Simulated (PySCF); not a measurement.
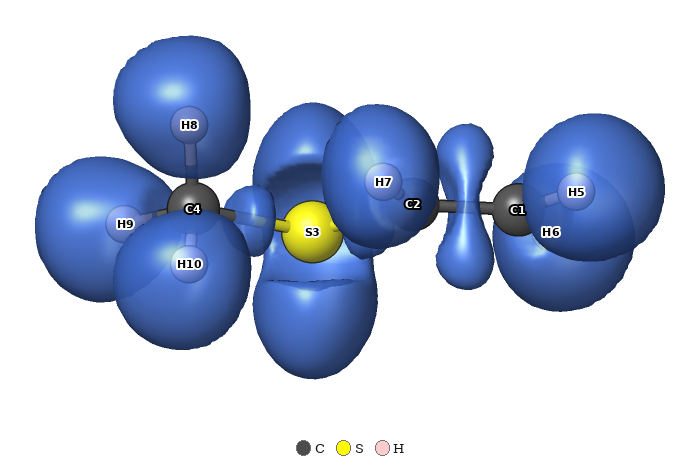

The picture shows: C3H6S (SMILES C=CSC). Isosurface of the ELF at 0.8 (blue), seen from one side. Only the valence region is drawn (cores and ρ < 0.01 e/Å³ removed).

Geometry: PBE0-D3(BJ)/def2-SVP.

Level of theory: PySCF, PBE0/pcSseg-1, SCF density, in a chloroform solvent model, non-relativistic.

```xyz
10

C     2.0250   -0.0009    0.9543
C     0.8211   -0.0722    0.3780
S    -0.6847    0.3546    1.1649
C    -1.8602    0.0152   -0.1611
H     2.9193   -0.2855    0.3960
H     2.1579    0.3379    1.9855
H     0.7200   -0.4163   -0.6579
H    -1.8459   -1.0456   -0.4505
H    -2.8556    0.2567    0.2361
H    -1.6701    0.6487   -1.0396
```

Identify the bonds, lone pairs and shells in this picture.

Answer. The surface consists of one region between bonded C–C atoms (shared pairs), two regions between bonded C–S atoms (shared pairs), six regions around hydrogen nuclei and one lobe on S, pointing away from the bonds (lone pairs, which may merge into one lobe).

Values along some short contacts:
C–C (1.34 Å): the ELF peaks at about 0.95 between the atoms: a short, multiple covalent bond. C–S (1.75 Å): the ELF peaks at about 0.95 between the atoms (localised, covalent bonding).

Run time: the PBE0/pcSseg-1 NMR shielding run behind this (10 atoms in its input) took 6.6 s (wall time) on one thread of Intel Xeon 6975P-C, with a peak memory of 0.53 GiB. The host was shared with other jobs.
